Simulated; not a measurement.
## CBF5: molecular dynamics (part 3 of 3)

The same run, continued: CBF5; RKS BLYP/6-31G*. The geometry comes from this level: PBE0-D4/def2-TZVP.

Geometry of the input (Å):
```
F  1.2428  -1.3889  0.6657
B  0.0824  -0.8835  0.3490
F  -1.0078  -1.5814  0.5187
C  -0.0276  0.6098  -0.2570
F  -0.5944  0.5851  -1.4739
F  -0.7943  1.3831  0.5285
F  1.1601  1.2078  -0.3768
```

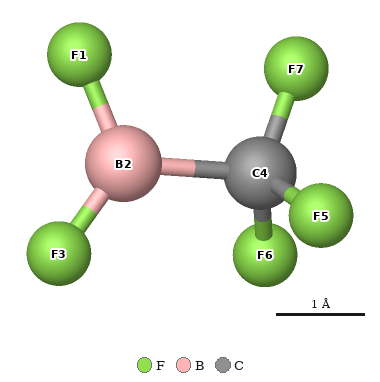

Figure 1. The geometry at step 41 of the log (ball-and-stick view, seen at a tilt; atoms are numbered from 1 in the order of the input).

Trajectory as extended XYZ, continued:
```
7
Properties=species:S:1:pos:R:3:forces:R:3 step=31 time_fs=15.5 energy=-15298.40831 temperature=332.2
F     1.2529   -1.3358    0.5955   -0.7777   0.0476  -0.2902
B     0.0214   -0.8618    0.2880    2.6127  -0.0300   0.7447
F    -1.0119   -1.5776    0.5742   -1.4365  -0.8061   0.1126
C    -0.0328    0.6077   -0.2721   -0.1171   0.2440   0.2775
F    -0.6115    0.5190   -1.5451    0.5945   0.8314   0.5961
F    -0.8078    1.3999    0.5593   -0.0291  -0.1160  -0.6862
F     1.2228    1.1892   -0.2775   -0.8468  -0.1710  -0.7545
7
Properties=species:S:1:pos:R:3:forces:R:3 step=32 time_fs=16.0 energy=-15298.39886 temperature=317.7
F     1.2546   -1.3347    0.5933   -0.8262   0.0257  -0.2807
B     0.0195   -0.8647    0.2892    2.7265   0.2024   0.6476
F    -1.0131   -1.5778    0.5758   -1.4888  -0.8617   0.1398
C    -0.0303    0.6112   -0.2745   -0.2531  -0.0161   0.4261
F    -0.6116    0.5177   -1.5469    0.6223   0.8788   0.6014
F    -0.8095    1.4009    0.5605    0.0243  -0.1216  -0.7487
F     1.2236    1.1880   -0.2752   -0.8051  -0.1074  -0.7854
7
Properties=species:S:1:pos:R:3:forces:R:3 step=33 time_fs=16.5 energy=-15298.38926 temperature=303.0
F     1.2563   -1.3336    0.5910   -0.8566  -0.0024  -0.2663
B     0.0182   -0.8675    0.2905    2.7923   0.4170   0.5534
F    -1.0145   -1.5781    0.5773   -1.5134  -0.8994   0.1603
C    -0.0279    0.6148   -0.2768   -0.3894  -0.2732   0.5692
F    -0.6116    0.5165   -1.5487    0.6487   0.9241   0.6062
F    -0.8112    1.4019    0.5615    0.0755  -0.1254  -0.8076
F     1.2243    1.1867   -0.2731   -0.7571  -0.0407  -0.8151
7
Properties=species:S:1:pos:R:3:forces:R:3 step=34 time_fs=17.0 energy=-15298.37992 temperature=288.7
F     1.2578   -1.3325    0.5887   -0.8693  -0.0361  -0.2476
B     0.0175   -0.8702    0.2919    2.8074   0.6092   0.4643
F    -1.0161   -1.5785    0.5789   -1.5077  -0.9173   0.1733
C    -0.0256    0.6183   -0.2790   -0.5247  -0.5229   0.7050
F    -0.6116    0.5154   -1.5504    0.6739   0.9667   0.6112
F    -0.8129    1.4029    0.5625    0.1243  -0.1280  -0.8628
F     1.2249    1.1855   -0.2711   -0.7039   0.0283  -0.8433
7
Properties=species:S:1:pos:R:3:forces:R:3 step=35 time_fs=17.5 energy=-15298.37124 temperature=275.4
F     1.2592   -1.3314    0.5863   -0.8645  -0.0747  -0.2249
B     0.0175   -0.8727    0.2935    2.7700   0.7757   0.3819
F    -1.0179   -1.5791    0.5805   -1.4699  -0.9142   0.1781
C    -0.0233    0.6216   -0.2811   -0.6572  -0.7616   0.8319
F    -0.6114    0.5145   -1.5520    0.6978   1.0062   0.6168
F    -0.8146    1.4039    0.5633    0.1706  -0.1297  -0.9142
F     1.2254    1.1842   -0.2691   -0.6467   0.0983  -0.8696
7
Properties=species:S:1:pos:R:3:forces:R:3 step=36 time_fs=18.0 energy=-15298.36348 temperature=263.5
F     1.2605   -1.3303    0.5840   -0.8426  -0.1179  -0.1986
B     0.0180   -0.8751    0.2951    2.6799   0.9145   0.3074
F    -1.0198   -1.5797    0.5822   -1.3997  -0.8898   0.1746
C    -0.0212    0.6249   -0.2830   -0.7855  -0.9862   0.9487
F    -0.6112    0.5136   -1.5536    0.7203   1.0421   0.6235
F    -0.8162    1.4048    0.5640    0.2144  -0.1312  -0.9617
F     1.2258    1.1830   -0.2673   -0.5869   0.1684  -0.8939
7
Properties=species:S:1:pos:R:3:forces:R:3 step=37 time_fs=18.5 energy=-15298.35683 temperature=253.4
F     1.2617   -1.3293    0.5816   -0.8041  -0.1650  -0.1692
B     0.0192   -0.8773    0.2968    2.5383   1.0248   0.2413
F    -1.0220   -1.5805    0.5838   -1.2978  -0.8448   0.1629
C    -0.0193    0.6279   -0.2847   -0.9076  -1.1938   1.0542
F    -0.6109    0.5130   -1.5550    0.7415   1.0742   0.6318
F    -0.8178    1.4057    0.5646    0.2556  -0.1329  -1.0052
F     1.2262    1.1818   -0.2656   -0.5258   0.2374  -0.9158
7
Properties=species:S:1:pos:R:3:forces:R:3 step=38 time_fs=19.0 energy=-15298.35137 temperature=245.0
F     1.2628   -1.3282    0.5791   -0.7495  -0.2155  -0.1370
B     0.0209   -0.8793    0.2986    2.3476   1.1071   0.1837
F    -1.0243   -1.5814    0.5855   -1.1662  -0.7805   0.1436
C    -0.0175    0.6307   -0.2862   -1.0220  -1.3821   1.1476
F    -0.6105    0.5124   -1.5564    0.7611   1.1019   0.6420
F    -0.8194    1.4066    0.5651    0.2941  -0.1351  -1.0446
F     1.2265    1.1806   -0.2640   -0.4650   0.3042  -0.9352
7
Properties=species:S:1:pos:R:3:forces:R:3 step=39 time_fs=19.5 energy=-15298.34705 temperature=238.5
F     1.2638   -1.3272    0.5767   -0.6796  -0.2691  -0.1023
B     0.0232   -0.8810    0.3003    2.1117   1.1628   0.1343
F    -1.0267   -1.5824    0.5872   -1.0080  -0.6990   0.1173
C    -0.0159    0.6332   -0.2874   -1.1268  -1.5491   1.2282
F    -0.6100    0.5120   -1.5577    0.7792   1.1250   0.6544
F    -0.8210    1.4075    0.5655    0.3298  -0.1382  -1.0800
F     1.2267    1.1795   -0.2625   -0.4062   0.3675  -0.9519
7
Properties=species:S:1:pos:R:3:forces:R:3 step=40 time_fs=20.0 energy=-15298.34376 temperature=233.5
F     1.2647   -1.3262    0.5742   -0.5956  -0.3252  -0.0658
B     0.0259   -0.8824    0.3022    1.8356   1.1940   0.0927
F    -1.0293   -1.5834    0.5889   -0.8270  -0.6029   0.0853
C    -0.0146    0.6354   -0.2884   -1.2204  -1.6933   1.2955
F    -0.6094    0.5117   -1.5589    0.7956   1.1434   0.6691
F    -0.8225    1.4084    0.5657    0.3626  -0.1424  -1.1112
F     1.2268    1.1784   -0.2612   -0.3508   0.4265  -0.9656
7
Properties=species:S:1:pos:R:3:forces:R:3 step=41 time_fs=20.5 energy=-15298.34131 temperature=229.8
F     1.2656   -1.3253    0.5718   -0.4986  -0.3833  -0.0276
B     0.0291   -0.8836    0.3040    1.5255   1.2033   0.0580
F    -1.0320   -1.5846    0.5906   -0.6278  -0.4954   0.0488
C    -0.0135    0.6373   -0.2892   -1.3013  -1.8132   1.3492
F    -0.6087    0.5116   -1.5600    0.8103   1.1567   0.6862
F    -0.8240    1.4092    0.5657    0.3924  -0.1479  -1.1382
F     1.2270    1.1774   -0.2600   -0.3005   0.4799  -0.9764
7
Properties=species:S:1:pos:R:3:forces:R:3 step=42 time_fs=21.0 energy=-15298.33950 temperature=227.1
F     1.2664   -1.3244    0.5693   -0.3905  -0.4429   0.0115
B     0.0325   -0.8845    0.3059    1.1883   1.1935   0.0295
F    -1.0347   -1.5858    0.5923   -0.4153  -0.3794   0.0090
C    -0.0127    0.6388   -0.2897   -1.3681  -1.9080   1.3891
F    -0.6079    0.5116   -1.5611    0.8231   1.1649   0.7059
F    -0.8254    1.4101    0.5657    0.4191  -0.1549  -1.1609
F     1.2270    1.1764   -0.2589   -0.2567   0.5268  -0.9841
7
Properties=species:S:1:pos:R:3:forces:R:3 step=43 time_fs=21.5 energy=-15298.33815 temperature=225.2
F     1.2671   -1.3235    0.5669   -0.2731  -0.5032   0.0510
B     0.0363   -0.8852    0.3077    0.8313   1.1673   0.0063
F    -1.0375   -1.5871    0.5941   -0.1944  -0.2581  -0.0326
C    -0.0121    0.6400   -0.2899   -1.4197  -1.9768   1.4152
F    -0.6070    0.5118   -1.5620    0.8339   1.1678   0.7279
F    -0.8267    1.4109    0.5654    0.4426  -0.1634  -1.1792
F     1.2271    1.1755   -0.2579   -0.2206   0.5664  -0.9886
7
Properties=species:S:1:pos:R:3:forces:R:3 step=44 time_fs=22.0 energy=-15298.33713 temperature=223.7
F     1.2678   -1.3228    0.5644   -0.1491  -0.5635   0.0904
B     0.0402   -0.8856    0.3096    0.4622   1.1273  -0.0122
F    -1.0404   -1.5883    0.5958    0.0299  -0.1345  -0.0749
C    -0.0118    0.6407   -0.2898   -1.4551  -2.0193   1.4274
F    -0.6060    0.5121   -1.5629    0.8426   1.1654   0.7524
F    -0.8280    1.4117    0.5651    0.4628  -0.1735  -1.1932
F     1.2271    1.1746   -0.2570   -0.1933   0.5980  -0.9899
7
Properties=species:S:1:pos:R:3:forces:R:3 step=45 time_fs=22.5 energy=-15298.33635 temperature=222.7
F     1.2685   -1.3221    0.5620   -0.0213  -0.6229   0.1290
B     0.0443   -0.8857    0.3115    0.0889   1.0756  -0.0264
F    -1.0432   -1.5897    0.5975    0.2532  -0.0112  -0.1168
C    -0.0118    0.6410   -0.2894   -1.4738  -2.0352   1.4258
F    -0.6049    0.5126   -1.5637    0.8491   1.1578   0.7790
F    -0.8293    1.4125    0.5645    0.4795  -0.1851  -1.2028
F     1.2271    1.1739   -0.2563   -0.1756   0.6209  -0.9878
7
Properties=species:S:1:pos:R:3:forces:R:3 step=46 time_fs=23.0 energy=-15298.33581 temperature=222.0
F     1.2691   -1.3214    0.5595    0.1071  -0.6803   0.1662
B     0.0483   -0.8856    0.3133   -0.2808   1.0138  -0.0368
F    -1.0460   -1.5910    0.5992    0.4715   0.1095  -0.1573
C    -0.0121    0.6409   -0.2888   -1.4756  -2.0246   1.4106
F    -0.6036    0.5132   -1.5643    0.8532   1.1448   0.8075
F    -0.8305    1.4132    0.5638    0.4926  -0.1980  -1.2078
F     1.2271    1.1732   -0.2557   -0.1681   0.6349  -0.9824
7
Properties=species:S:1:pos:R:3:forces:R:3 step=47 time_fs=23.5 energy=-15298.33559 temperature=221.8
F     1.2698   -1.3209    0.5571    0.2325  -0.7346   0.2011
B     0.0523   -0.8853    0.3152   -0.6393   0.9430  -0.0434
F    -1.0488   -1.5923    0.6009    0.6812   0.2256  -0.1956
C    -0.0128    0.6404   -0.2878   -1.4603  -1.9879   1.3822
F    -0.6023    0.5140   -1.5649    0.8549   1.1267   0.8377
F    -0.8316    1.4140    0.5630    0.5021  -0.2123  -1.2083
F     1.2271    1.1726   -0.2552   -0.1710   0.6395  -0.9736
7
Properties=species:S:1:pos:R:3:forces:R:3 step=48 time_fs=24.0 energy=-15298.33582 temperature=222.4
F     1.2705   -1.3204    0.5547    0.3510  -0.7845   0.2331
B     0.0562   -0.8848    0.3170   -0.9796   0.8639  -0.0461
F    -1.0514   -1.5935    0.6026    0.8795   0.3356  -0.2311
C    -0.0137    0.6395   -0.2866   -1.4285  -1.9257   1.3406
F    -0.6008    0.5149   -1.5654    0.8540   1.1035   0.8691
F    -0.8327    1.4147    0.5620    0.5079  -0.2275  -1.2042
F     1.2270    1.1721   -0.2548   -0.1842   0.6348  -0.9614
7
Properties=species:S:1:pos:R:3:forces:R:3 step=49 time_fs=24.5 energy=-15298.33668 temperature=223.9
F     1.2713   -1.3201    0.5524    0.4587  -0.8289   0.2616
B     0.0598   -0.8840    0.3188   -1.2950   0.7767  -0.0449
F    -1.0540   -1.5948    0.6042    1.0642   0.4384  -0.2634
C    -0.0149    0.6383   -0.2851   -1.3807  -1.8388   1.2865
F    -0.5993    0.5159   -1.5657    0.8505   1.0754   0.9014
F    -0.8337    1.4153    0.5609    0.5097  -0.2436  -1.1954
F     1.2269    1.1716   -0.2546   -0.2074   0.6208  -0.9458
7
Properties=species:S:1:pos:R:3:forces:R:3 step=50 time_fs=25.0 energy=-15298.33837 temperature=226.7
F     1.2721   -1.3199    0.5500    0.5519  -0.8664   0.2858
B     0.0632   -0.8831    0.3207   -1.5795   0.6813  -0.0393
F    -1.0564   -1.5959    0.6058    1.2335   0.5332  -0.2921
C    -0.0163    0.6366   -0.2834   -1.3179  -1.7284   1.2202
F    -0.5976    0.5171   -1.5659    0.8442   1.0426   0.9342
F    -0.8346    1.4160    0.5596    0.5077  -0.2602  -1.1819
F     1.2268    1.1712   -0.2545   -0.2399   0.5979  -0.9268
```

Key numbers:

| quantity | value |
| --- | --- |
| outcome | finished |
| mean temperature over the second half | 277 K |
| trajectory | 50 steps, 25 fs |
| ensemble | nvt_nose_hoover |
| temperature in the input | 500 K |
| time step | 0.5 fs |
| potential energy (last step) | −15298.3386 eV |
| SCF solution under orbital rotations (last step) | stable |
| largest force (length of the vector) (last step) | 2.493 eV/Å |
| dipole moment (last step) | 0.72 D |
| hardware | 4 threads of Arm Neoverse V2, 23 GiB of memory available, shared host |
| wall time | 40 s (CPU time 2.5 min) |
| peak memory | 0.4 GiB |

So short a trajectory is not equilibrated. The mean temperature stays far from the 500 K of the thermostat over the second half: the run isn't equilibrated.
